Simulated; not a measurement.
# MoSeS: infrared and Raman lines

A single layer of MoSeS with a hexagonal cell, 3.2 Å from its lowest to its highest nuclei; a = 3.203 Å in the plane. The modes were computed with PBEsol by linear response (a plane-wave cutoff of 420 eV and 12 × 12 × 1 k-points). Each line is drawn with a width of 8 cm⁻¹, chosen for the plot; the lines are those of transverse modes.

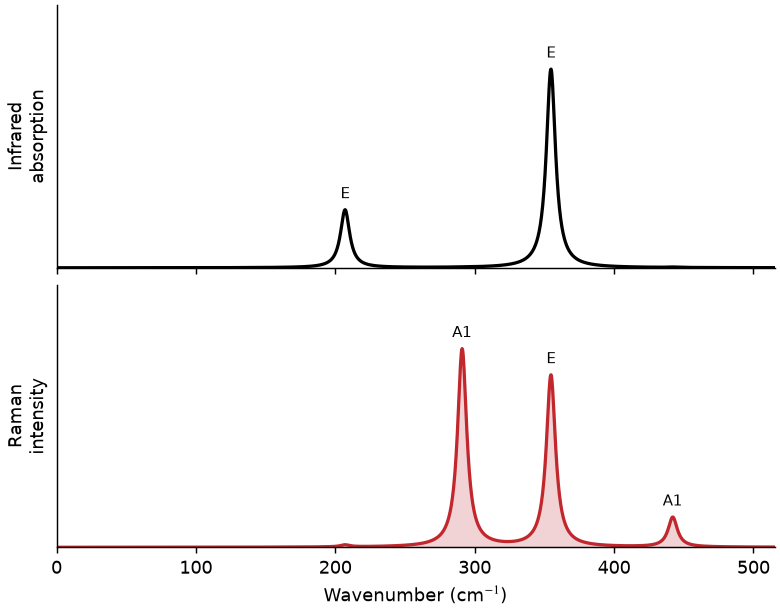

The primitive cell has three atoms, so there are 6 optical modes at the zone centre; they fall on four frequencies. In the infrared spectrum the E mode at 354.7 cm⁻¹ stands out. The strongest Raman line is the A1 one at 291.0 cm⁻¹. The crystal lacks a centre of inversion, which lets modes appear in both spectra: 207 and 355 cm⁻¹.

| frequency (cm⁻¹) | modes | symmetry | infrared (strongest = 100) | Raman (strongest = 100) |
| --- | --- | --- | --- | --- |
| 207.0 | 2 | E | 29 | 1.0 |
| 291.0 | 1 | A1 | 0 | 100 |
| 354.7 | 2 | E | 100 | 87 |
| 442.1 | 1 | A1 | 0.2 | 15 |

Cost of the run (DFPT phonons and Raman tensors, PBEsol, MoSeS, 3 atoms, k-mesh 12×12×1, cutoff 420 eV): 6.7 min of wall time on 8 threads of Arm Neoverse V1, shared host.
